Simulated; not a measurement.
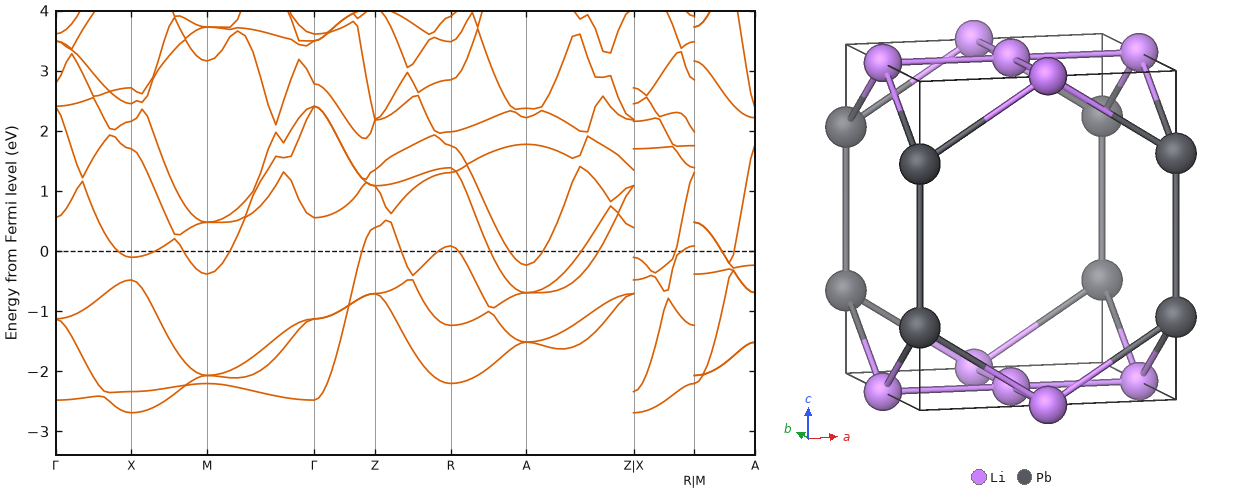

Band structure, beside the structure. Energies are counted from the Fermi level.

System: Li$_{3}$Pb$_{2}$, space group P4/mmm (No. 123), 5 atoms in the cell.

```cif
data_structure
_symmetry_space_group_name_H-M 'P 1'
_symmetry_Int_Tables_number 1
_cell_length_a 5.0411
_cell_length_b 5.0411
_cell_length_c 6.2840
_cell_angle_alpha 90.000
_cell_angle_beta 90.000
_cell_angle_gamma 90.000
_cell_volume 159.69
loop_
_atom_site_label
_atom_site_type_symbol
_atom_site_fract_x
_atom_site_fract_y
_atom_site_fract_z
_atom_site_occupancy
Li1 Li 0.00000 0.50000 0.00000 1
Li2 Li 0.50000 0.00000 0.00000 1
Li3 Li 0.50000 0.50000 0.00000 1
Pb1 Pb 0.00000 0.00000 0.25121 1
Pb2 Pb 0.00000 0.00000 0.74879 1
```

Method: DFT PBE, scalar-relativistic, plane waves, PAW, no spin polarisation, 8×8×6 k mesh, 420 eV cutoff.

**Metal, semiconductor or insulator?**

A metal: 4 bands cross the Fermi level along this path.

**On which lines of the path do bands cross the Fermi level?**

Bands cross the Fermi level on every line of the path.

**Which levels at Z lie nearest to the Fermi level?**

At Z the nearest levels lie 0.71 eV below and 0.39 eV above the Fermi level.

The structure is an invented one, so it need not be a known or stable phase. Spin-orbit coupling is left out, which matters for Pb.

Timing: the PBE single point behind this (5 atoms in its input) took 1.7 min of wall time on one thread of Arm Neoverse V2, with a peak memory of 0.63 GiB. Command: `dft run input.yaml --threads 1 --pin off --max-ram 2048MiB --backend cpu --events-out ev --progress --plain --runs-dir out`. The host was shared, and the program was a development build.
